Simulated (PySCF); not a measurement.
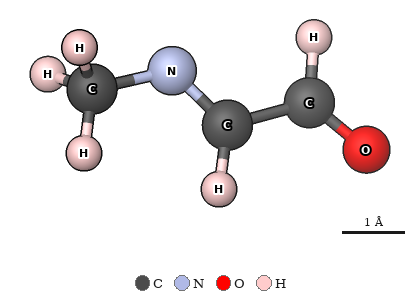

Fig. 1: The input geometry (ball-and-stick view, seen at a tilt).

## Excited-state calculation, with input and output: C₃H₅NO

The run: excited-state calculation of C₃H₅NO. Method and program: TDDFT PBE0/def2-SVPD, vertical, gas phase, core orbitals frozen in the response (PySCF 2.14.0).

The geometry comes from this level: GFN2-xTB.

**The input**
```
{"job": {"kind": "uv", "xc": "PBE0", "basis": "def2-SVPD", "nstates": 6, "ntriplets": 2}, "charge": 0, "multiplicity": 1}
C     -1.659659     0.090608    -0.279806
N     -0.269136     0.288460    -0.483904
C      0.582511    -0.174062     0.321698
C      2.013431     0.061867     0.061875
O      2.905099    -0.333424     0.764456
H     -2.132704     1.072695    -0.230010
H     -1.902866    -0.487891     0.620778
H     -2.058436    -0.410352    -1.163354
H      0.333155    -0.751690     1.221385
H      2.197486     0.648443    -0.855646
```

The first line tells a small driver script what to run in PySCF; the rest is the geometry in Å.

Hardware: 1 CPU thread, shared host.

Launch command:
```bash
OMP_NUM_THREADS=1 python <driver script> task.json out
```

**Log**
```
coarse grid: 8512 points
cycle   1  E = -246.6706288535  dE =  6.756e-01  |g| = 6.944e-01  |ddm| = 4.221e+00
cycle   2  E = -246.3087659042  dE =  3.619e-01  |g| = 1.512e+00  |ddm| = 2.620e+00
cycle   3  E = -246.7708406249  dE = -4.621e-01  |g| = 9.510e-02  |ddm| = 1.914e+00
cycle   4  E = -246.7715022721  dE = -6.616e-04  |g| = 8.632e-02  |ddm| = 2.612e-01
cycle   5  E = -246.7731155401  dE = -1.613e-03  |g| = 2.303e-02  |ddm| = 1.324e-01
cycle   6  E = -246.7732341439  dE = -1.186e-04  |g| = 4.252e-03  |ddm| = 3.066e-02
cycle   7  E = -246.7732379980  dE = -3.854e-06  |g| = 1.066e-03  |ddm| = 6.476e-03
final grid: 82688 points
cycle   8  E = -246.8112373968  dE = -5.966e-06  |g| = 1.122e-02  |ddm| = 6.776e-02
cycle   9  E = -246.8111548624  dE =  8.253e-05  |g| = 2.306e-02  |ddm| = 3.507e-02
cycle  10  E = -246.8112634165  dE = -1.086e-04  |g| = 1.695e-03  |ddm| = 2.384e-02
cycle  11  E = -246.8112640909  dE = -6.744e-07  |g| = 1.903e-04  |ddm| = 1.905e-03
cycle  12  E = -246.8112640941  dE = -3.219e-09  |g| = 1.435e-04  |ddm| = 4.595e-04
cycle  13  E = -246.8112640984  dE = -4.297e-09  |g| = 3.484e-05  |ddm| = 2.282e-04
cycle  14  E = -246.8112640987  dE = -2.991e-10  |g| = 7.972e-06  |ddm| = 5.007e-05
```

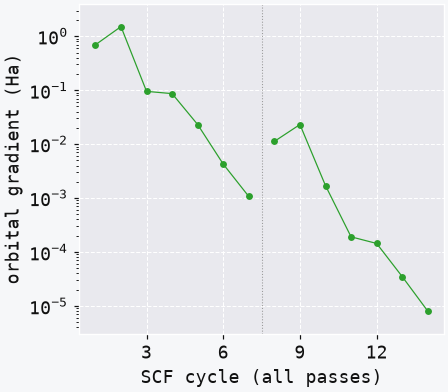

Fig. 2: Convergence of the self-consistent field: orbital gradient against the SCF cycle. The dotted line marks the change from a coarse to the final integration grid. The first 7 cycles use a coarse grid, the final grid takes over at cycle 8, and the field converges after 14 cycles in all.

```
converged SCF energy = -246.8112640987

Static polarisability (au): isotropic 51.224, principal 33.366 45.283 75.024

Singlet excitations
state   eV       nm        f      main configurations
  1   3.3858    366.2   0.00002   H->L 0.95
  2   4.1119    301.5   0.00108   H-1->L 0.95
  3   6.5719    188.7   0.48844   H-2->L 0.94
  4   6.7595    183.4   0.00008   H->L+2 0.94
  5   7.4154    167.2   0.02060   H->L+1 0.90
  6   7.5009    165.3   0.00018   H-1->L+2 0.88

Triplet excitations (Tamm-Dancoff, eV): 2.7787 3.3927
```

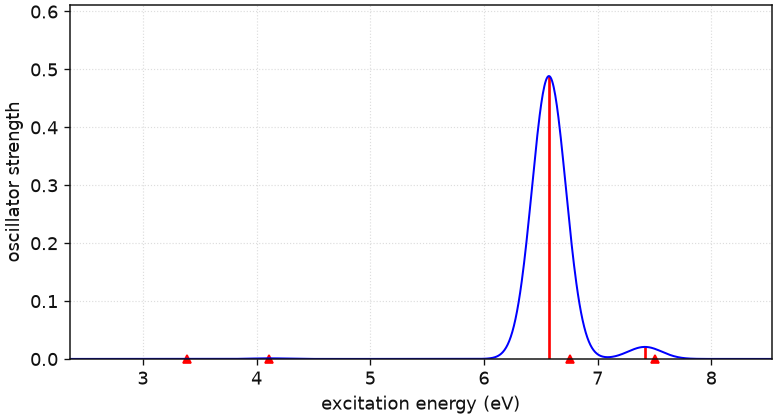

Fig. 3: Computed excitations as sticks (degenerate states added up, dark ones marked on the axis), with a Gaussian envelope of 0.35 eV full width at half maximum, scaled to the tallest. Of the 6 states the lowest lies at 3.39 eV (f = 0.000); the strongest line is at 6.57 eV, or 189 nm (f = 0.488).

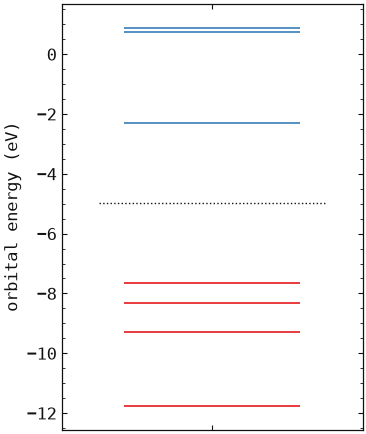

Fig. 4: Orbital energies near the frontier; the dotted line parts filled from empty levels, and levels within 0.02 eV of each other stand side by side. Highest filled −7.66 eV, lowest empty −2.29 eV, 5.37 eV apart.

**Results in brief**

```json
{"quantity": "outcome", "value": "converged"}
{"quantity": "total energy", "value": "−246.811264 hartree"}
{"quantity": "HOMO", "value": "−7.66 eV"}
{"quantity": "LUMO", "value": "−2.29 eV"}
{"quantity": "dipole moment", "value": "3.22 D"}
{"quantity": "mean polarisability", "value": "51.22 a.u."}
{"quantity": "lowest singlet excitation", "value": "3.39 eV"}
{"quantity": "wall time", "value": "28 s"}
{"quantity": "peak memory", "value": "0.56 GiB"}
```

Hardware used: one thread of AMD EPYC 7571. The machine was shared with other jobs.
